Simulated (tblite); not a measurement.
**Run report: C3H6N2Si, geometry relaxation (part 1 of 3)**

System: C3H6N2Si, SMILES N#C[SiH]1CNC1.
Method: GFN2-xTB geometry optimisation, gas phase (tblite 0.8.0).

It belongs to a series of runs on one base structure; here: constitutional isomer.

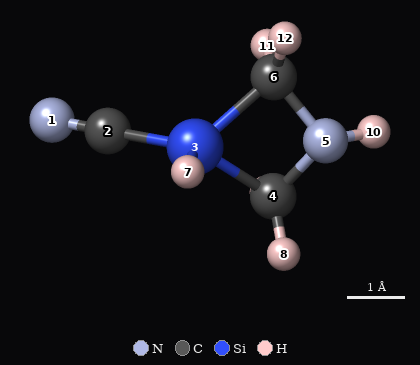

*The starting structure (ball-and-stick view, seen at a tilt; atoms are numbered from 1 in the order of the input).*

Bond lengths as drawn: C–H 1.09 to 1.10 Å, C–N 1.17 to 1.48 Å, C–Si 1.85 to 1.92 Å, H–N 1.03 Å and H–Si 1.49 Å.

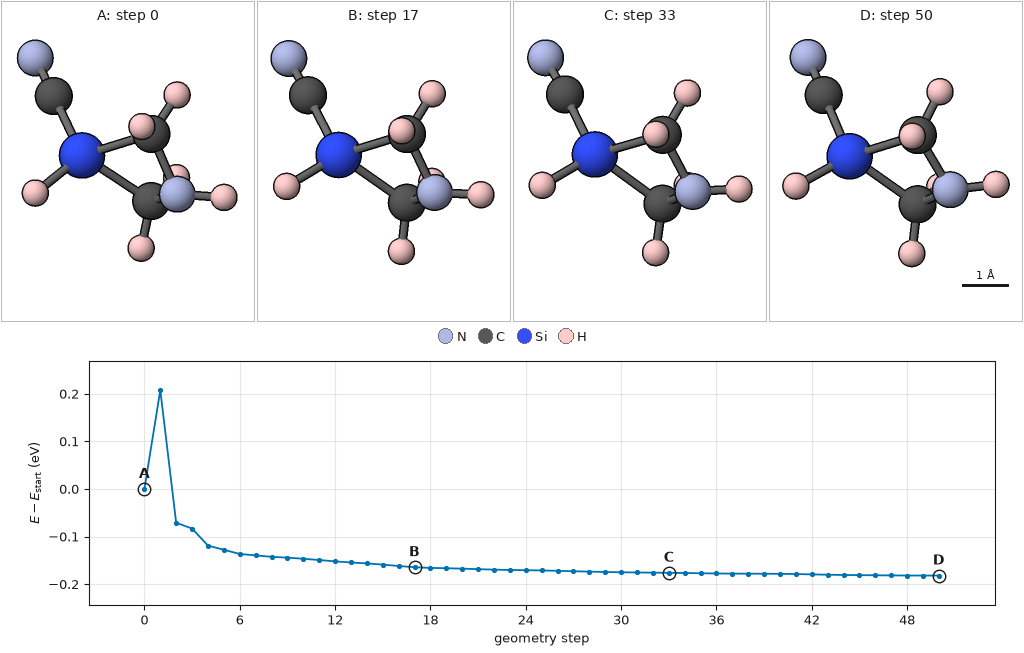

*Frames of the relaxation (ball-and-stick view, seen at a tilt) above the curves, on which the letters mark them (steps are counted from 0).*

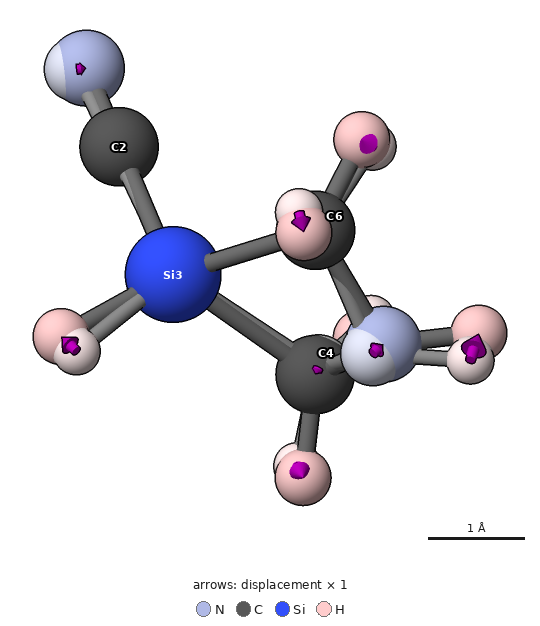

*Start (faint) and end (solid) with the displacements as pink arrows, at true length (ball-and-stick view, seen at a tilt). The two geometries are laid on each other by the best rigid fit.*

The largest move after the best rigid fit is that of H10, 0.39 Å. Largest moves by element: H 0.39 Å, N 0.17 Å, C 0.08 Å, Si 0.02 Å. Distances before and after: Si3–H7 1.490 → 1.459 Å, N1–C2 1.170 → 1.146 Å, C2–Si3 1.845 → 1.867 Å, C4–N5 1.483 → 1.467 Å. Among the angles that change: C2–Si3–H7 117.3° → 108.8°, C4–Si3–H7 114.2° → 120.3°, C6–Si3–H7 114.6° → 120.3°. The energy falls by 0.182 eV in 50 geometry steps. The largest force component goes from 3 to 0.007 eV/Å. (Atoms are counted from 1 in the order of the input.)

The input that produced these results follows, with the program's output.

**Input**
```
{"job": {"kind": "relax", "xc": "GFN2-xTB", "basis": "xTB"}, "charge": 0, "multiplicity": 1}
N      3.452100     0.527400    -0.392700
C      2.367400     0.426700     0.034200
Si     0.670000     0.244100     0.734300
C     -0.737900     0.962900    -0.347700
N     -1.500900    -0.272800    -0.045500
C     -0.366200    -1.199500     0.047900
H      0.503500     0.488700     2.195000
H     -1.188800     1.878500     0.039300
H     -0.457700     1.078700    -1.390000
H     -2.221700    -0.521100    -0.732100
H     -0.001400    -1.580000    -0.911700
H     -0.517300    -2.034300     0.743000
```

The first line tells a small driver script what to run in tblite; the rest is the geometry in Å.

Run as:
```bash
OMP_NUM_THREADS=1 python <driver script> task.json out
```

**The program's output**
```
step      E/eV     max force
  0    -461.03034    3.165
  1    -460.82261    9.924
  2    -461.10114    0.483
  3    -461.11330    0.395
  4    -461.14906    0.600
  5    -461.15783    0.441
  6    -461.16671    0.181
  7    -461.16963    0.253
  8    -461.17271    0.165
  9    -461.17440    0.173
 10    -461.17672    0.160
 11    -461.17939    0.261
 12    -461.18226    0.266
 13    -461.18453    0.161
 14    -461.18657    0.147
 15    -461.18900    0.168
 16    -461.19197    0.261
 17    -461.19455    0.224
 18    -461.19596    0.086
 19    -461.19668    0.074
 20    -461.19750    0.102
 21    -461.19859    0.130
 22    -461.19962    0.092
 23    -461.20031    0.068
 24    -461.20079    0.064
 25    -461.20133    0.092
 26    -461.20206    0.095
 27    -461.20293    0.091
 28    -461.20378    0.083
 29    -461.20453    0.085
 30    -461.20515    0.101
 31    -461.20561    0.072
 32    -461.20594    0.051
 33    -461.20626    0.067
 34    -461.20669    0.100
 35    -461.20723    0.104
 36    -461.20769    0.066
 37    -461.20794    0.035
 38    -461.20807    0.035
 39    -461.20820    0.034
 40    -461.20843    0.045
 41    -461.20886    0.060
 42    -461.20956    0.064
 43    -461.21030    0.101
 44    -461.21079    0.082
 45    -461.21114    0.063
 46    -461.21146    0.052
 47    -461.21175    0.056
 48    -461.21194    0.045
 49    -461.21202    0.014
 50    -461.21204    0.008
```

**Trajectory as extended XYZ (Å, eV, eV/Å), 51 frames, from step=0 to step=50**
```
12
Properties=species:S:1:pos:R:3:forces:R:3 step=0 energy=-461.03034
N     3.4521    0.5274   -0.3927   -2.5970  -0.2290   0.9790
C     2.3674    0.4267    0.0342    3.0040   0.2770  -0.9580
Si    0.6700    0.2441    0.7343   -0.4810   0.1350   0.3870
C    -0.7379    0.9629   -0.3477   -0.1110  -0.0180   0.7560
N    -1.5009   -0.2728   -0.0455    0.3870   0.2940  -0.4170
C    -0.3662   -1.1995    0.0479    0.0420  -0.3740   0.5120
H     0.5035    0.4887    2.1950    0.2460  -0.0750  -0.5780
H    -1.1888    1.8785    0.0393   -0.3270  -0.1510  -0.2820
H    -0.4577    1.0787   -1.3900   -0.1240   0.1090  -0.2770
H    -2.2217   -0.5211   -0.7321    0.3810   0.1020   0.2330
H    -0.0014   -1.5800   -0.9117   -0.1060  -0.1110  -0.0280
H    -0.5173   -2.0343    0.7430   -0.3140   0.0430  -0.3280
12
Properties=species:S:1:pos:R:3:forces:R:3 step=1 energy=-460.82261
N     3.4150    0.5242   -0.3787    8.6800   0.8230  -3.4850
C     2.4103    0.4306    0.0205   -9.1100  -0.8590   3.8420
Si    0.6631    0.2460    0.7398    0.4570   0.1140  -0.1280
C    -0.7394    0.9626   -0.3369    0.0870   0.0430   0.1160
N    -1.4953   -0.2686   -0.0515    0.3490   0.0600  -0.0900
C    -0.3656   -1.2049    0.0552    0.0960  -0.0300   0.1120
H     0.5070    0.4877    2.1868    0.2200  -0.0340  -0.3370
H    -1.1934    1.8763    0.0352   -0.4010  -0.0260  -0.1850
H    -0.4594    1.0803   -1.3940   -0.1580   0.0940   0.0830
H    -2.2162   -0.5197   -0.7288    0.2570   0.0830   0.0930
H    -0.0030   -1.5816   -0.9120   -0.1060  -0.0850   0.0960
H    -0.5218   -2.0337    0.7383   -0.3710  -0.1830  -0.1170
12
Properties=species:S:1:pos:R:3:forces:R:3 step=2 energy=-461.10114
N     3.4440    0.5269   -0.3904   -0.4330  -0.0300   0.1380
C     2.3804    0.4278    0.0337    0.4800   0.0460   0.0180
Si    0.6641    0.2467    0.7400    0.0030   0.0460   0.0520
C    -0.7393    0.9627   -0.3352    0.0970   0.0530   0.0270
N    -1.4934   -0.2679   -0.0525    0.3220   0.0260  -0.0370
C    -0.3652   -1.2056    0.0564    0.0930   0.0110   0.0510
H     0.5082    0.4874    2.1845    0.2100  -0.0280  -0.2990
H    -1.1955    1.8760    0.0341   -0.3960  -0.0170  -0.1650
H    -0.4602    1.0808   -1.3941   -0.1500   0.0930   0.1200
H    -2.2146   -0.5192   -0.7281    0.2370   0.0790   0.0720
H    -0.0035   -1.5821   -0.9117   -0.0960  -0.0810   0.1090
H    -0.5237   -2.0343    0.7373   -0.3660  -0.1970  -0.0870
12
Properties=species:S:1:pos:R:3:forces:R:3 step=3 energy=-461.11330
N     3.4425    0.5269   -0.3904   -0.1540  -0.0050   0.0320
C     2.3824    0.4280    0.0360    0.1810   0.0190   0.1230
Si    0.6641    0.2475    0.7408    0.0560   0.0250  -0.0320
C    -0.7380    0.9635   -0.3343    0.0710   0.0960   0.0290
N    -1.4884   -0.2673   -0.0534    0.2300   0.0190   0.0000
C    -0.3638   -1.2057    0.0576    0.0910  -0.0350   0.0720
H     0.5114    0.4870    2.1798    0.1940  -0.0110  -0.1970
H    -1.2014    1.8756    0.0315   -0.3630  -0.0370  -0.1510
H    -0.4625    1.0822   -1.3926   -0.1180   0.0980   0.0790
H    -2.2109   -0.5180   -0.7268    0.2170   0.0710   0.0570
H    -0.0050   -1.5834   -0.9102   -0.0660  -0.0890   0.0840
H    -0.5293   -2.0371    0.7359   -0.3390  -0.1520  -0.0960
12
Properties=species:S:1:pos:R:3:forces:R:3 step=4 energy=-461.14906
N     3.4374    0.5274   -0.3913    0.5520   0.0590  -0.2270
C     2.3907    0.4289    0.0520   -0.4850  -0.0380   0.3110
Si    0.6677    0.2510    0.7406    0.1540  -0.0730  -0.3110
C    -0.7313    0.9714   -0.3285   -0.0540   0.1360  -0.0150
N    -1.4638   -0.2642   -0.0558   -0.0970   0.0160   0.2050
C    -0.3552   -1.2095    0.0659    0.0240  -0.1240   0.0440
H     0.5306    0.4853    2.1573    0.1210   0.0680   0.2720
H    -1.2368    1.8720    0.0161   -0.1990  -0.0700  -0.0420
H    -0.4745    1.0916   -1.3856    0.0340   0.1250  -0.0980
H    -2.1890   -0.5109   -0.7203    0.0620   0.0080  -0.0590
H    -0.0121   -1.5919   -0.9021    0.0730  -0.1200  -0.0100
H    -0.5623   -2.0519    0.7258   -0.1860   0.0140  -0.0710
12
Properties=species:S:1:pos:R:3:forces:R:3 step=5 energy=-461.15783
N     3.4377    0.5279   -0.3925    0.4110   0.0460  -0.1530
C     2.3930    0.4293    0.0587   -0.2650  -0.0190   0.1810
Si    0.6704    0.2509    0.7364    0.0970  -0.0650  -0.1890
C    -0.7301    0.9755   -0.3272   -0.0820   0.0860  -0.0370
N    -1.4574   -0.2629   -0.0535   -0.1670   0.0070   0.1740
C    -0.3523   -1.2122    0.0688   -0.0240  -0.1030   0.0040
H     0.5383    0.4858    2.1543    0.1130   0.0660   0.2600
H    -1.2507    1.8700    0.0108   -0.1400  -0.0610  -0.0010
H    -0.4778    1.0963   -1.3848    0.0540   0.1180  -0.1160
H    -2.1815   -0.5086   -0.7193    0.0380  -0.0020  -0.0560
H    -0.0133   -1.5962   -0.8996    0.0910  -0.1170  -0.0240
H    -0.5752   -2.0564    0.7219   -0.1260   0.0450  -0.0430
12
Properties=species:S:1:pos:R:3:forces:R:3 step=6 energy=-461.16671
N     3.4407    0.5288   -0.3945    0.0690   0.0150   0.0180
C     2.3975    0.4300    0.0677    0.1690   0.0180  -0.0630
Si    0.6747    0.2498    0.7292   -0.0270  -0.0210   0.0750
C    -0.7304    0.9814   -0.3266   -0.0890  -0.0310  -0.0500
N    -1.4530   -0.2613   -0.0475   -0.1310   0.0000   0.0600
C    -0.3498   -1.2171    0.0718   -0.0950  -0.0090  -0.0540
H     0.5504    0.4876    2.1551    0.1130   0.0390   0.1120
H    -1.2705    1.8665    0.0047   -0.0600  -0.0370   0.0430
H    -0.4807    1.1046   -1.3862    0.0420   0.0860  -0.0790
H    -2.1714   -0.5059   -0.7190   -0.0160  -0.0200  -0.0550
H    -0.0128   -1.6041   -0.8971    0.0740  -0.0900  -0.0160
H    -0.5935   -2.0610    0.7164   -0.0490   0.0510   0.0090
12
Properties=species:S:1:pos:R:3:forces:R:3 step=7 energy=-461.16963
N     3.4437    0.5294   -0.3952   -0.0200   0.0070   0.0630
C     2.4008    0.4304    0.0696    0.2280   0.0210  -0.1070
Si    0.6756    0.2489    0.7280   -0.0440   0.0020   0.1250
C    -0.7320    0.9827   -0.3274   -0.0610  -0.0590  -0.0340
N    -1.4541   -0.2608   -0.0444   -0.0870  -0.0100  -0.0340
C    -0.3507   -1.2187    0.0717   -0.0910   0.0300  -0.0530
H     0.5560    0.4889    2.1577    0.1130   0.0250   0.0400
H    -1.2775    1.8648    0.0036   -0.0320  -0.0310   0.0460
H    -0.4807    1.1086   -1.3880    0.0160   0.0580  -0.0300
H    -2.1688   -0.5055   -0.7201   -0.0340  -0.0220  -0.0430
H    -0.0113   -1.6081   -0.8966    0.0430  -0.0620   0.0040
H    -0.5998   -2.0615    0.7150   -0.0290   0.0410   0.0240
12
Properties=species:S:1:pos:R:3:forces:R:3 step=8 energy=-461.17271
N     3.4491    0.5305   -0.3954   -0.0430   0.0050   0.0760
C     2.4065    0.4311    0.0702    0.1410   0.0090  -0.0860
Si    0.6760    0.2480    0.7289   -0.0210   0.0250   0.0940
C    -0.7353    0.9828   -0.3291   -0.0150  -0.0550   0.0050
N    -1.4577   -0.2607   -0.0420   -0.0030  -0.0190  -0.1410
C    -0.3538   -1.2197    0.0704   -0.0530   0.0510  -0.0210
H     0.5643    0.4910    2.1622    0.1100   0.0110  -0.0250
H    -1.2851    1.8622    0.0038   -0.0020  -0.0320   0.0360
H    -0.4802    1.1141   -1.3907   -0.0210   0.0190   0.0420
H    -2.1673   -0.5058   -0.7224   -0.0700  -0.0270  -0.0460
H    -0.0086   -1.6136   -0.8961   -0.0070  -0.0170   0.0370
H    -0.6067   -2.0607    0.7142   -0.0140   0.0300   0.0310
12
Properties=species:S:1:pos:R:3:forces:R:3 step=9 energy=-461.17440
N     3.4529    0.5313   -0.3948   -0.0070   0.0080   0.0580
C     2.4101    0.4314    0.0694    0.0180  -0.0040  -0.0370
Si    0.6760    0.2479    0.7308    0.0080   0.0270   0.0230
C    -0.7374    0.9818   -0.3299    0.0120  -0.0280   0.0270
N    -1.4602   -0.2610   -0.0432    0.0250  -0.0240  -0.1690
C    -0.3565   -1.2194    0.0693   -0.0120   0.0380   0.0100
H     0.5705    0.4923    2.1646    0.1060   0.0080  -0.0350
H    -1.2885    1.8603    0.0048    0.0070  -0.0320   0.0280
H    -0.4801    1.1172   -1.3915   -0.0350   0.0010   0.0700
H    -2.1683   -0.5065   -0.7246   -0.0810  -0.0270  -0.0540
H    -0.0072   -1.6167   -0.8953   -0.0290   0.0060   0.0500
H    -0.6101   -2.0594    0.7144   -0.0120   0.0280   0.0290
12
Properties=species:S:1:pos:R:3:forces:R:3 step=10 energy=-461.17672
N     3.4584    0.5326   -0.3928    0.0480   0.0120   0.0300
C     2.4147    0.4317    0.0678   -0.1420  -0.0200   0.0290
Si    0.6764    0.2482    0.7334    0.0400   0.0160  -0.0810
C    -0.7401    0.9802   -0.3303    0.0320   0.0150   0.0440
N    -1.4632   -0.2619   -0.0483    0.0390  -0.0270  -0.1530
C    -0.3603   -1.2184    0.0681    0.0390   0.0060   0.0460
H     0.5812    0.4944    2.1674    0.0970   0.0080  -0.0330
H    -1.2931    1.8568    0.0067    0.0140  -0.0260   0.0250
H    -0.4807    1.1215   -1.3912   -0.0360  -0.0100   0.0810
H    -2.1713   -0.5081   -0.7290   -0.0790  -0.0240  -0.0700
H    -0.0058   -1.6208   -0.8932   -0.0420   0.0250   0.0550
H    -0.6151   -2.0569    0.7152   -0.0110   0.0260   0.0270
12
Properties=species:S:1:pos:R:3:forces:R:3 step=11 energy=-461.17939
N     3.4646    0.5344   -0.3894    0.0730   0.0130   0.0140
C     2.4192    0.4318    0.0661   -0.2500  -0.0290   0.0710
Si    0.6774    0.2490    0.7351    0.0510  -0.0020  -0.1600
C    -0.7427    0.9786   -0.3300    0.0330   0.0490   0.0460
N    -1.4657   -0.2635   -0.0574    0.0250  -0.0280  -0.0940
C    -0.3640   -1.2172    0.0678    0.0730  -0.0300   0.0660
H     0.5964    0.4971    2.1698    0.0860   0.0060  -0.0340
H    -1.2990    1.8522    0.0095    0.0170  -0.0100   0.0300
H    -0.4821    1.1268   -1.3893   -0.0200  -0.0090   0.0650
H    -2.1761   -0.5105   -0.7356   -0.0450  -0.0150  -0.0830
H    -0.0050   -1.6255   -0.8894   -0.0350   0.0310   0.0460
H    -0.6218   -2.0537    0.7167   -0.0080   0.0220   0.0330
12
Properties=species:S:1:pos:R:3:forces:R:3 step=12 energy=-461.18226
N     3.4708    0.5364   -0.3840    0.0450   0.0080   0.0210
C     2.4224    0.4316    0.0646   -0.2560  -0.0270   0.0670
Si    0.6791    0.2499    0.7347    0.0290  -0.0200  -0.1750
C    -0.7451    0.9775   -0.3287    0.0070   0.0570   0.0290
N    -1.4678   -0.2659   -0.0697   -0.0030  -0.0220  -0.0030
C    -0.3670   -1.2163    0.0685    0.0670  -0.0530   0.0590
H     0.6163    0.5002    2.1709    0.0730   0.0030  -0.0500
H    -1.3063    1.8466    0.0130    0.0180   0.0160   0.0440
H    -0.4844    1.1329   -1.3857    0.0070   0.0060   0.0240
H    -2.1818   -0.5133   -0.7447    0.0200  -0.0010  -0.0860
H    -0.0048   -1.6306   -0.8840   -0.0100   0.0190   0.0220
H    -0.6303   -2.0498    0.7191    0.0020   0.0150   0.0470
12
Properties=species:S:1:pos:R:3:forces:R:3 step=13 energy=-461.18453
N     3.4741    0.5380   -0.3785   -0.0180   0.0000   0.0440
C     2.4227    0.4312    0.0638   -0.1590  -0.0160   0.0190
Si    0.6807    0.2504    0.7317   -0.0170  -0.0290  -0.1160
C    -0.7468    0.9776   -0.3271   -0.0270   0.0340   0.0040
N    -1.4689   -0.2681   -0.0797   -0.0290  -0.0110   0.0670
C    -0.3681   -1.2164    0.0703    0.0230  -0.0490   0.0290
H     0.6337    0.5026    2.1699    0.0600  -0.0020  -0.0740
H    -1.3120    1.8426    0.0165    0.0190   0.0360   0.0580
H    -0.4863    1.1380   -1.3822    0.0280   0.0260  -0.0150
H    -2.1855   -0.5154   -0.7534    0.0860   0.0100  -0.0750
H    -0.0050   -1.6343   -0.8792    0.0180  -0.0060  -0.0020
H    -0.6374   -2.0468    0.7218    0.0150   0.0060   0.0600
```

Timing: the GFN2-xTB geometry optimisation behind this (12 atoms in its input) took 0.38 s of wall time on one thread of Arm Neoverse N1, with a peak memory of 0.18 GiB. The host was shared with other jobs.
